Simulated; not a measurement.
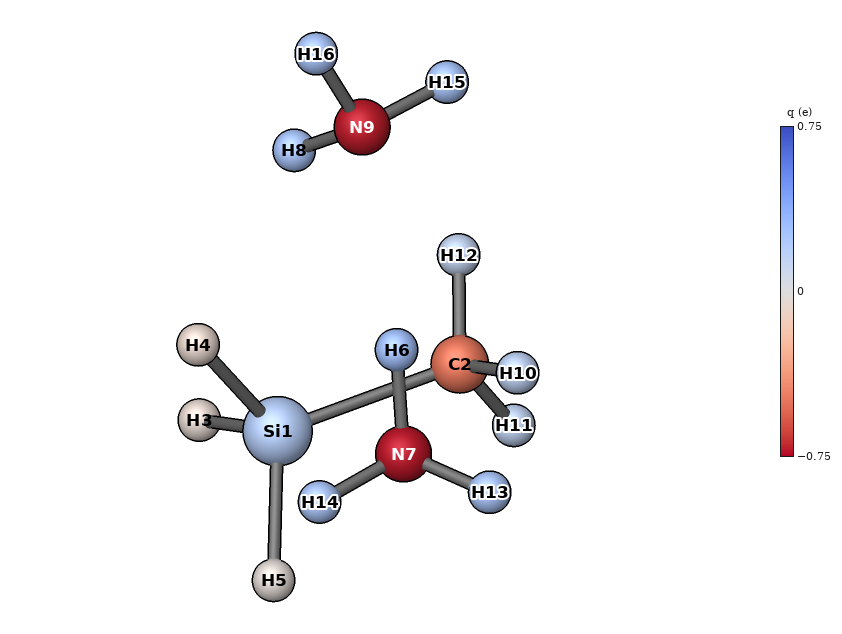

Atoms are coloured by their Mulliken charges. The computed structure is the end point of a PBE0-D4/def2-TZVP optimisation. Level of theory: RKS PBE0-D4/def2-TZVP.

Give the Mulliken charges atom by atom.

```
atom  value (e)
 Si1       0.19
  C2      −0.48
  H3      −0.05
  H4      −0.06
  H5      −0.03
  H6       0.27
  N7      −0.72
  H8       0.24
  N9      −0.71
 H10       0.15
 H11       0.14
 H12       0.12
 H13       0.23
 H14       0.23
 H15       0.24
 H16       0.24
```

Mulliken values depend strongly on the basis set and can even reverse the polarity of a bond.

The PBE0-D4/def2-TZVP vibrational analysis behind this (16 atoms in its input) took 97 s (wall time) on 8 threads of Arm Neoverse V2. The host was shared, so the time is rough. The program was a development build.
